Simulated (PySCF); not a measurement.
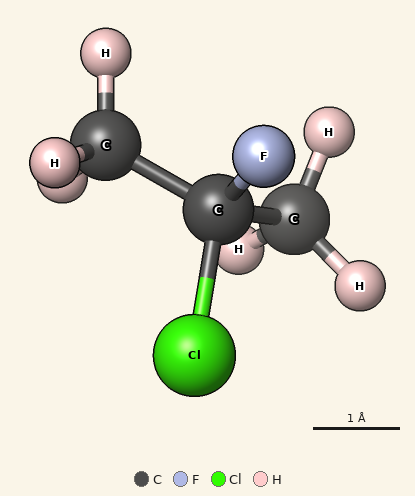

**Figure 1.** The input geometry (ball-and-stick view, seen at a tilt). Bond lengths as drawn: C–C 1.53 to 1.56 Å, C–Cl 1.77 Å, C–F 1.33 Å and C–H 1.04 to 1.12 Å.

# Run report: C3H6ClF, NMR shielding calculation

- system: C3H6ClF, SMILES CC(C)(F)Cl
- method: GIAO B3LYP/pcSseg-1 NMR shielding, non-relativistic, gas phase (PySCF 2.14.0)

The geometry comes from this level: GFN2-xTB, MD frame at 7600.5 fs, 500 K. Figures and captions count atoms from 1; the log counts them from 0 in places.

Input file:
```
{"job": {"kind": "nmr", "xc": "B3LYP", "basis": "pcSseg-1", "pop": false}, "charge": 0, "multiplicity": 1}
C      2.140217     4.312164     4.974003
C      0.742370     4.917591     4.859980
C     -0.292390     3.995536     4.135604
F      0.472878     5.278654     6.114065
Cl     0.743297     6.380447     3.855020
H      2.451803     3.915363     4.005567
H      2.309194     3.412832     5.581145
H      2.786141     5.171332     5.304881
H      0.187192     3.703775     3.265548
H     -0.510788     3.198968     4.865837
H     -1.155473     4.666578     3.908271
```

The first line tells a small driver script what to run in PySCF; the rest is the geometry in Å.

Launch command:
```bash
OMP_NUM_THREADS=1 python <driver script> task.json out
```

Log:
```
coarse grid: 9688 points
cycle   1  E = -677.8259818690  dE =  4.394e-01  |g| = 6.263e-01  |ddm| = 2.708e+00
cycle   2  E = -677.7563659459  dE =  6.962e-02  |g| = 9.136e-01  |ddm| = 9.474e-01
cycle   3  E = -677.9014080643  dE = -1.450e-01  |g| = 8.677e-02  |ddm| = 5.533e-01
cycle   4  E = -677.9029750983  dE = -1.567e-03  |g| = 2.927e-02  |ddm| = 8.565e-02
cycle   5  E = -677.9031530327  dE = -1.779e-04  |g| = 5.911e-03  |ddm| = 2.472e-02
cycle   6  E = -677.9031609892  dE = -7.957e-06  |g| = 1.358e-03  |ddm| = 7.238e-03
final grid: 89208 points
cycle   7  E = -677.9407371052  dE = -2.470e-05  |g| = 6.482e-03  |ddm| = 1.639e-02
cycle   8  E = -677.9407296851  dE =  7.420e-06  |g| = 9.169e-03  |ddm| = 1.021e-02
cycle   9  E = -677.9407453168  dE = -1.563e-05  |g| = 7.743e-04  |ddm| = 6.129e-03
cycle  10  E = -677.9407454248  dE = -1.080e-07  |g| = 1.655e-04  |ddm| = 5.957e-04
cycle  11  E = -677.9407454303  dE = -5.457e-09  |g| = 3.439e-05  |ddm| = 1.387e-04
cycle  12  E = -677.9407454305  dE = -2.769e-10  |g| = 8.020e-06  |ddm| = 3.853e-05
```

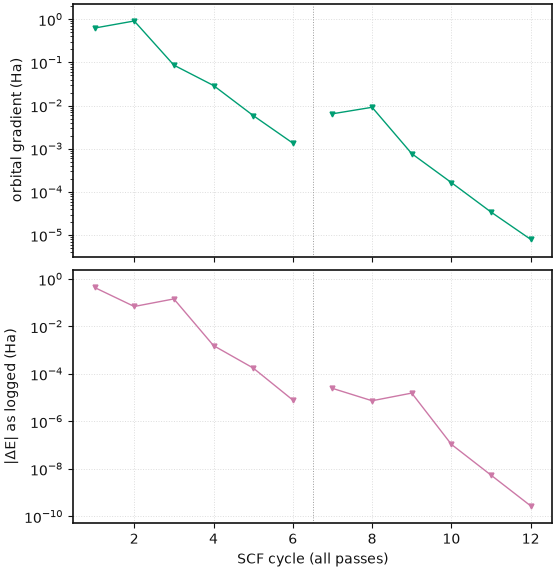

**Figure 2.** Convergence of the self-consistent field: orbital gradient and size of the energy change against the SCF cycle. The dotted line marks the change from a coarse to the final integration grid. The first 6 cycles use a coarse grid, the final grid takes over at cycle 7, and the field converges after 12 cycles in all.

```
converged SCF energy = -677.9407454305

GIAO shielding tensors (ppm)
atom      isotropic    diamagn.    paramagn.     s11        s22        s33       span
  0 C      144.320     251.154    -106.833    120.714    132.077    180.170     59.456
  1 C       62.297     260.837    -198.539     36.930     54.997     94.965     58.035
  2 C      139.344     238.076     -98.732    112.312    129.026    176.693     64.381
  3 F      296.375     454.003    -157.628    234.739    281.559    372.827    138.088
  4 Cl     592.843    1144.636    -551.793    351.218    418.092   1009.220    658.002
  5 H       30.281      32.521      -2.241     26.966     28.928     34.949      7.983
  6 H       29.305      28.981       0.324     26.273     26.714     34.928      8.655
  7 H       28.676      25.705       2.970     24.702     27.648     33.678      8.976
  8 H       30.797      33.746      -2.949     28.347     29.656     34.387      6.040
  9 H       29.480      30.971      -1.491     25.707     27.308     35.424      9.717
 10 H       28.620      26.982       1.638     24.509     28.728     32.623      8.114
```

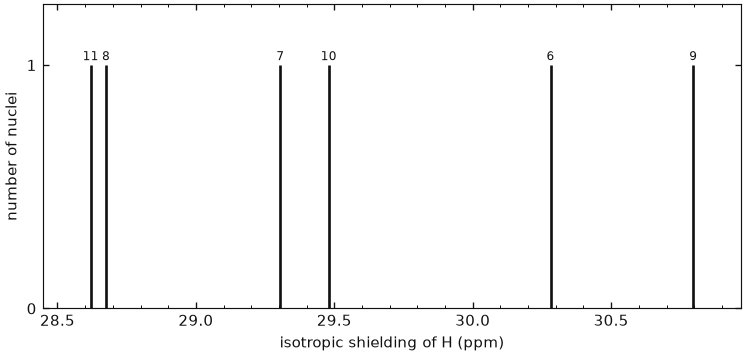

**Figure 3.** Isotropic shieldings of the hydrogen nuclei in this fixed geometry, labelled by atom number; shielding grows to the right, so chemical shift grows to the left. The least shielded is H11 (28.6 ppm), the most shielded H9 (30.8 ppm).

Results in brief:

- outcome: converged
- total energy: −677.940745 hartree
- HOMO: −8.28 eV
- LUMO: 0.57 eV
- dipole moment: 2.23 D
- isotropic shielding, C: 62.3 to 144.3 ppm
- isotropic shielding, F: 296.4 ppm
- isotropic shielding, Cl: 592.8 ppm
- isotropic shielding, H: 28.6 to 30.8 ppm
- hardware: 1 CPU thread, shared host
- wall time: 7 s
- peak memory: 0.58 GiB

Hardware used: one thread of AMD EPYC 7B13. The machine was shared with other jobs.
